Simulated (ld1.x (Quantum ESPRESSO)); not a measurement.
Li: pseudopotential generation

System: lithium (Li, Z = 3), core [He], reference valence 2s0 2p1, valence charge 1.
Method: TM potential, Wu–Cohen, scalar-relativistic, made with ld1.x (Quantum ESPRESSO) 7.5.

Input:
```
 &input
   title='Li', zed=3., rel=1, dft='WC', iswitch=3,
   config='[He] 2s0 2p1',
   nld=2, rlderiv=5.75, eminld=-2.0, emaxld=5.0, deld=0.02
 /
 &inputp
   pseudotype=2, tm=.true., lloc=-1, rcloc=3.20,
   nlcc=.true.,
   file_pseudopw='Li.UPF', file_wfcaegen='ae.wfc', file_wfcncgen='nc.wfc', file_beta='beta', file_chi='chi'
 /
2
2S  1  0   0.00   0.00  5.32  5.32  0.0
2P  2  1   1.00   0.00  4.20  4.20  0.0
 &test
   configts(1)='2s0 2p1'
 /
```

Input of the test run:
```
 &input
   title='Li', zed=3., rel=1, dft='WC', iswitch=2,
   config='[He] 2s0 2p1'
 /
 &test
   file_pseudo='Li.UPF', nconf=3,
   configts(1)='2s0 2p1',
   configts(2)='2s1 2p0',
   configts(3)='2s0.5 2p0'
 /
```

Command:
```bash
ld1.x < Li.in > Li.out
```

Log:
```
     Program LD1 v.7.5
     --------------------------- All-electron run ----------------------------

     Li
     scalar relativistic calculation

     atomic number is  3.00
     dft =WC   lsd =0 sic =0 latt =0  beta=0.20 tr2=1.0E-14
     Exchange-correlation= WC
                           (   1   4  11   4   0   0   0)
     mesh =1017 r(mesh) =  99.62247 a.u. xmin = -7.00 dx = 0.01250
     1 Ry =  13.60569312 eV, c = 137.03599908

     n l     nl                  e(Ry)          e(Ha)          e(eV)
     1 0     1S 1( 2.00)        -3.9128        -1.9564       -53.2358
     2 0     2S 1( 0.00)        -0.2410        -0.1205        -3.2784
     2 1     2P 1( 1.00)        -0.1124        -0.0562        -1.5297

     final scf error:  9.7E-15 reached in  27 iterations

     Etot =     -14.699998 Ry,      -7.349999 Ha,    -200.003659 eV

     Ekin =      14.606908 Ry,       7.303454 Ha,     198.737102 eV
     Encl =     -33.630074 Ry,     -16.815037 Ha,    -457.560472 eV
     Eh   =       7.752815 Ry,       3.876407 Ha,     105.482418 eV
     Exc  =      -3.429646 Ry,      -1.714823 Ha,     -46.662707 eV

     normalization and overlap integrals

     s(1S/1S) =  1.000000  <r> =   0.5809  <r2> =    0.4631  r(max) =   0.3638
     s(2S/2S) =  1.000000  <r> =   3.9644  <r2> =   18.6712  r(max) =   3.1626
     s(2P/2P) =  1.000000  <r> =   4.9651  <r2> =   30.0647  r(max) =   4.0608

     ------------------------ End of All-electron run ------------------------

     --------------------- Generating NC pseudopotential ---------------------

      Generating local potential from pseudized AE potential:
      Matching radius rcloc =   3.2000

      Local pseudo, rcloc= 3.163 Estimated cut-off energy=     2.28 Ry

      Computing core charge for nlcc:

       r > 1.57 : true rho core
       r < 1.57 : rho core = a sin(br)/r    a=   0.19  b=   1.73

      Integrated core pseudo-charge :   0.22

      Wfc   2S  rcut= 5.346  Using Troullier-Martins method

      Wfc   2P  rcut= 4.164  Using Troullier-Martins method

     ------------------- End of pseudopotential generation -------------------

     --------------------------- All-electron run ----------------------------

     Li
     scalar relativistic calculation

     atomic number is  3.00
     dft =WC   lsd =0 sic =0 latt =0  beta=0.20 tr2=1.0E-14
     Exchange-correlation= WC
                           (   1   4  11   4   0   0   0)
     mesh =1017 r(mesh) =  99.62247 a.u. xmin = -7.00 dx = 0.01250
     1 Ry =  13.60569312 eV, c = 137.03599908

     n l     nl                  e(Ry)          e(Ha)          e(eV)
     1 0     1S 1( 2.00)        -3.9128        -1.9564       -53.2358
     2 0     2S 1( 0.00)        -0.2410        -0.1205        -3.2784
     2 1     2P 1( 1.00)        -0.1124        -0.0562        -1.5297

     final scf error:  9.7E-15 reached in  27 iterations

     Etot =     -14.699998 Ry,      -7.349999 Ha,    -200.003659 eV

     Ekin =      14.606908 Ry,       7.303454 Ha,     198.737102 eV
     Encl =     -33.630074 Ry,     -16.815037 Ha,    -457.560472 eV
     Eh   =       7.752815 Ry,       3.876407 Ha,     105.482418 eV
     Exc  =      -3.429646 Ry,      -1.714823 Ha,     -46.662707 eV

     normalization and overlap integrals

     s(1S/1S) =  1.000000  <r> =   0.5809  <r2> =    0.4631  r(max) =   0.3638
     s(2S/2S) =  1.000000  <r> =   3.9644  <r2> =   18.6712  r(max) =   3.1626
     s(2P/2P) =  1.000000  <r> =   4.9651  <r2> =   30.0647  r(max) =   4.0608

     ------------------------ End of All-electron run ------------------------

     Computing logarithmic derivative in   5.72680
     Computing logarithmic derivative in   5.72680
     Computing the partial wave expansion
     R is outside the sphere for l=    0 j= 0.00
     R is outside the sphere for l=    1 j= 0.00

     ---------------------- Testing the pseudopotential ----------------------

     Li
     scalar relativistic calculation

     atomic number is  3.00   valence charge is  1.00
     dft =WC   lsd =0 sic =0 latt =0  beta=0.20 tr2=1.0E-14
     mesh =1017 r(mesh) =  99.62247 xmin = -7.00 dx = 0.01250

     n l     nl             e AE (Ry)        e PS (Ry)    De AE-PS (Ry)
     1 0     2S   1( 0.00)       -0.24096       -0.24096        0.00000
     2 1     2P   1( 1.00)       -0.11243       -0.11243        0.00000

     eps = 6.1E-16  iter =  4

     Etot =     -14.699998 Ry,      -7.349999 Ha,    -200.003659 eV
     Etotps =    -0.339828 Ry,      -0.169914 Ha,      -4.623593 eV

     Ekin =       0.258828 Ry,       0.129414 Ha,       3.521539 eV
     Encl =      -0.491715 Ry,      -0.245857 Ha,      -6.690120 eV
     Ehrt =       0.183008 Ry,       0.091504 Ha,       2.489945 eV
     Ecxc =      -0.266596 Ry,      -0.133298 Ha,      -3.627218 eV
     (Ecc =      -0.090010 Ry,      -0.045005 Ha,      -1.224646 eV)
     Epseu=      -0.023353 Ry,      -0.011677 Ha,      -0.317739 eV

     ---------------------- End of pseudopotential test ----------------------
```

Output of the test run (extracts):
```
     ---------------------- Testing the pseudopotential ----------------------

     Li
     scalar relativistic calculation

     atomic number is  3.00   valence charge is  1.00
     dft =WC   lsd =0 sic =0 latt =0  beta=0.20 tr2=1.0E-14
     mesh =1017 r(mesh) =  99.62247 xmin = -7.00 dx = 0.01250

     n l     nl             e AE (Ry)        e PS (Ry)    De AE-PS (Ry)
     1 0     2S   1( 0.00)       -0.24096       -0.24096        0.00000
     2 1     2P   1( 1.00)       -0.11243       -0.11243        0.00000

     eps = 7.8E-16  iter =  4

     Etot =     -14.699998 Ry,      -7.349999 Ha,    -200.003659 eV
     Etotps =    -0.339828 Ry,      -0.169914 Ha,      -4.623593 eV

     Ekin =       0.258828 Ry,       0.129414 Ha,       3.521539 eV
     Encl =      -0.491715 Ry,      -0.245857 Ha,      -6.690120 eV
     Ehrt =       0.183008 Ry,       0.091504 Ha,       2.489945 eV
     Ecxc =      -0.266596 Ry,      -0.133298 Ha,      -3.627218 eV
     (Ecc =      -0.090010 Ry,      -0.045005 Ha,      -1.224646 eV)
     Epseu=      -0.023353 Ry,      -0.011677 Ha,      -0.317739 eV

     ---------------------- End of pseudopotential test ----------------------

     ---------------------- Testing the pseudopotential ----------------------

     Li
     scalar relativistic calculation

     atomic number is  3.00   valence charge is  1.00
     dft =WC   lsd =0 sic =0 latt =0  beta=0.20 tr2=1.0E-14
     mesh =1017 r(mesh) =  99.62247 xmin = -7.00 dx = 0.01250

     n l     nl             e AE (Ry)        e PS (Ry)    De AE-PS (Ry)
     1 0     2S   1( 1.00)       -0.20691       -0.20327       -0.00364
     2 1     2P   1( 0.00)       -0.07657       -0.07708        0.00051

     eps = 6.3E-16  iter = 13

     Etot =     -14.829816 Ry,      -7.414908 Ha,    -201.769930 eV
     Etotps =    -0.467370 Ry,      -0.233685 Ha,      -6.358893 eV
     dEtot_ae =      -0.129819 Ry
     dEtot_ps =      -0.127542 Ry,   Delta E=      -0.002276 Ry

     Ekin =       0.122596 Ry,       0.061298 Ha,       1.668002 eV
     Encl =      -0.589011 Ry,      -0.294505 Ha,      -8.013898 eV
     Ehrt =       0.228033 Ry,       0.114017 Ha,       3.102548 eV
     Ecxc =      -0.313038 Ry,      -0.156519 Ha,      -4.259102 eV
     (Ecc =      -0.090010 Ry,      -0.045005 Ha,      -1.224646 eV)
     Epseu=       0.084050 Ry,       0.042025 Ha,       1.143557 eV

     ---------------------- End of pseudopotential test ----------------------

     ---------------------- Testing the pseudopotential ----------------------

     Li
     scalar relativistic calculation

     atomic number is  3.00   valence charge is  1.00
     dft =WC   lsd =0 sic =0 latt =0  beta=0.20 tr2=1.0E-14
     mesh =1017 r(mesh) =  99.62247 xmin = -7.00 dx = 0.01250

     n l     nl             e AE (Ry)        e PS (Ry)    De AE-PS (Ry)
     1 0     2S   1( 0.50)       -0.38537       -0.37946       -0.00591  !
     2 1     2P   1( 0.00)       -0.23930       -0.23506       -0.00423

     eps = 5.0E-15  iter = 11

     Etot =     -14.682066 Ry,      -7.341033 Ha,    -199.759682 eV
     Etotps =    -0.322083 Ry,      -0.161041 Ha,      -4.382160 eV
     dEtot_ae =       0.017932 Ry
     dEtot_ps =       0.017745 Ry,   Delta E=       0.000187 Ry

     Ekin =       0.075162 Ry,       0.037581 Ha,       1.022628 eV
     Encl =      -0.320193 Ry,      -0.160097 Ha,      -4.356454 eV
     Ehrt =       0.063227 Ry,       0.031614 Ha,       0.860249 eV
     Ecxc =      -0.196674 Ry,      -0.098337 Ha,      -2.675886 eV
     (Ecc =      -0.090010 Ry,      -0.045005 Ha,      -1.224646 eV)
     Epseu=       0.056396 Ry,       0.028198 Ha,       0.767302 eV

     ---------------------- End of pseudopotential test ----------------------
```

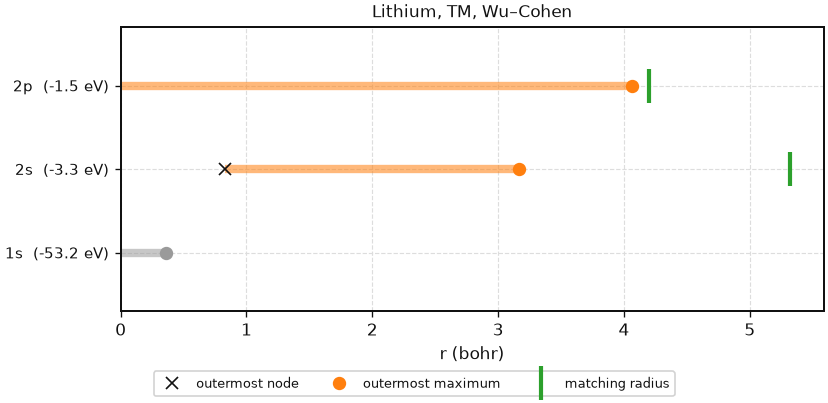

**Figure 1.** Outer shells of the all-electron reference atom: each bar runs from the outermost node (or the nucleus) to the outermost maximum of u(r); the tick is the radius chosen for the pseudo-wave. Shells without a tick have no pseudo-wave of their own. Levels, nodes and maxima are from ld1.x, scalar-relativistic.

- Radii against the shells: 2s: 5.32 bohr, outside the maximum; 2p: 4.20 bohr, outside the maximum.

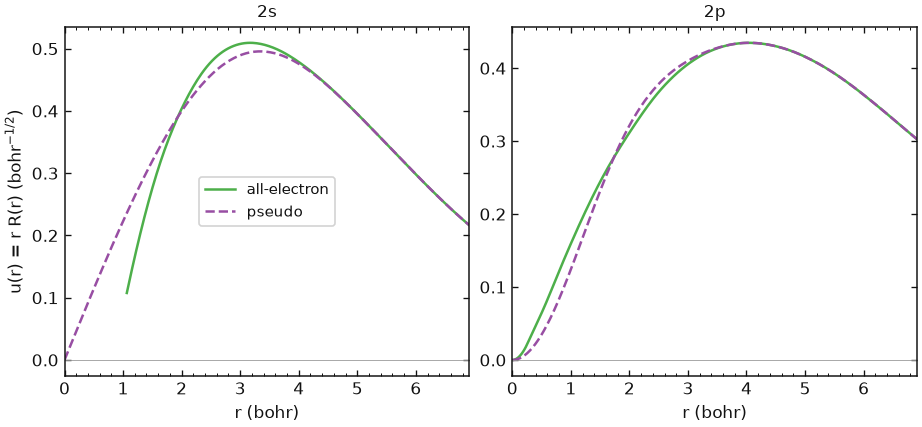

**Figure 2.** All-electron valence functions (solid) with their pseudo partners (dashed). The innermost oscillations of some all-electron curves aren't drawn. Reference configuration 2s0 2p1.

- Matching radii: 2s at 5.32 bohr; 2p at 4.20 bohr. The curves merge smoothly, so the plot gives these only roughly.
- Nodes of the pseudo-waves: 2s has no node; 2p has no node.

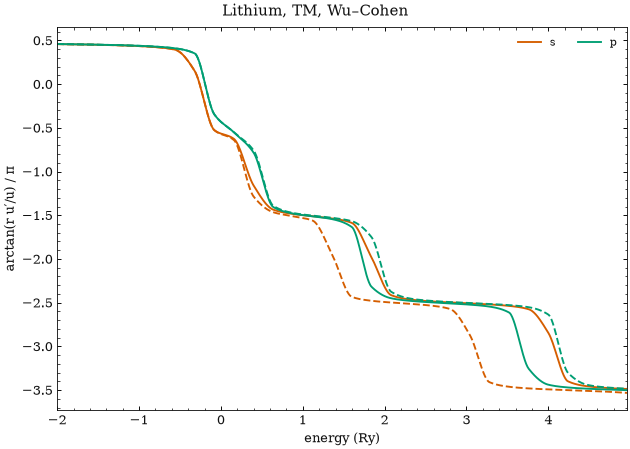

**Figure 3.** Unwrapped phase arctan(r u′/u) in units of π against energy, all-electron (solid) and pseudo (dashed); the pseudo phase is matched to the all-electron one at the reference energy. Here u = r R(r).

- Poles, where the radial function vanishes at the test radius: s: all-electron at -0.1, 1.0 and 2.9 Ry, pseudo at -0.1, 0.8, 2.1 and 4.2 Ry; p: all-electron at 0.0, 1.0, 2.6 and 4.9 Ry, pseudo at 0.0, 1.1 and 2.9 Ry.
- Ghost states: Going away from the reference energies, the phases part by more than π/2 in: s at about 1.4 Ry (above its reference energy, pseudo phase lower); p at about 1.8 Ry (above its reference energy, pseudo phase higher). Such a step is either a state that only one of the two atoms has or an ordinary level shifted in energy. The separate test gives: no ghost state below the valence levels in the s, p, d, f channels.

Results in brief:

- outcome: generated
- cutoffs needed: 6 Ry or less and 6 Ry or less (the cutoffs, on a coarse ladder, from which the occupation-weighted sum of valence levels, in a spherical-Bessel basis at the reference potential, stays within 10 and 1 mRy of its value at 400 Ry); ghost states and empty shells don't enter this sum
- ghost test: no ghost state below the valence levels in the s, p, d, f channels (spherical-Bessel basis up to 400 Ry, 20 bohr box)
- largest excitation error: -31 meV (all-electron minus pseudo) for 2s1 2p0, out of 2 test configurations
- range over which the phases arctan(r u′/u) at the test radius agree within 0.05 rad (a looser test near the poles than one of phase shifts): s: up to about 0.2 Ry; p: up to about 0.4 Ry
- hardware: 1 CPU thread, shared host

Run time: the calculation behind this took 0.49 s (wall time) on one thread (processor not recorded).
